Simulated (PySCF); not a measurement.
Consider C9H17N (SMILES C=C[C@H](N(C)C)C1(C)CC1).

Input file:

```
{"job": {"xc": "PBE0", "basis": "6-31G*", "kind": "nmr", "pop": true}, "charge": 0, "multiplicity": 1}
C     -0.489502     2.771604    -0.412298
C     -0.162512     1.559892    -0.819296
C      0.158699     0.417109     0.101428
N      1.380348    -0.257923    -0.339624
C      2.484080     0.673262    -0.455604
C      1.745292    -1.353955     0.534221
C     -1.034462    -0.540370     0.092735
C     -1.225637    -1.284884    -1.210770
C     -2.264556    -0.103420     0.835085
C     -1.420218    -1.217322     1.377495
H     -0.751218     3.555772    -1.102471
H     -0.510475     3.034555     0.633246
H     -0.143141     1.313790    -1.871272
H      0.281146     0.811581     1.129941
H      2.221918     1.469160    -1.149509
H      3.352633     0.142651    -0.844116
H      2.756067     1.129399     0.510370
H      0.942660    -2.085545     0.566882
H      2.638024    -1.835168     0.135750
H      1.960327    -1.019926     1.562564
H     -1.641522    -0.623565    -1.968865
H     -1.908987    -2.120371    -1.077131
H     -0.270677    -1.660277    -1.569826
H     -3.226660    -0.349626     0.412116
H     -2.247577     0.847529     1.345621
H     -1.809511    -2.223872     1.331424
H     -0.834433    -1.023657     2.264066
```

Command:

```sh
OMP_NUM_THREADS=1 python ens_run.py task.json out
```

Geometry: GFN2-xTB.

Theory: PySCF 2.14.0, PBE0/6-31G*, SCF density, gas phase, non-relativistic.

### Predict the electron density and electron localisation function between the atoms.

C–N (1.46 Å): ρ at the midpoint is about 1.9 e/Å³; the ELF peaks at about 0.90 between the atoms; a covalent bond.
C–H (1.09 Å): ρ at the midpoint is about 2 e/Å³; the ELF climbs to about 1 towards the hydrogen, as it does in any bond to H: an ordinary covalent bond to hydrogen.
C–C (1.50 Å): the density is about 1.6 e/Å³ at the midpoint; the ELF peaks at about 0.90 between the atoms (a shared electron pair).

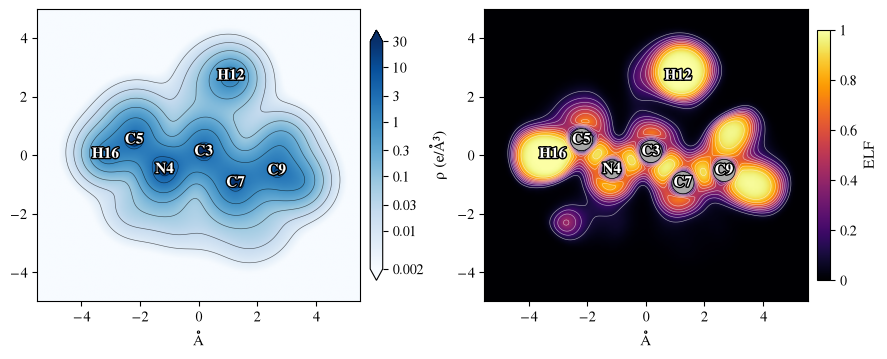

Computed electron density and electron localisation function on the plane of atoms C3, N4 and C5, in this order. Grey discs cover the atomic cores in the ELF map. 

Time and hardware: the PBE0/6-31G* NMR shielding run behind this (27 atoms in its input) took 41 s of wall time on one thread of Arm Neoverse V2, with a peak memory of 0.86 GiB. The host was shared with other jobs, which can slow a run.
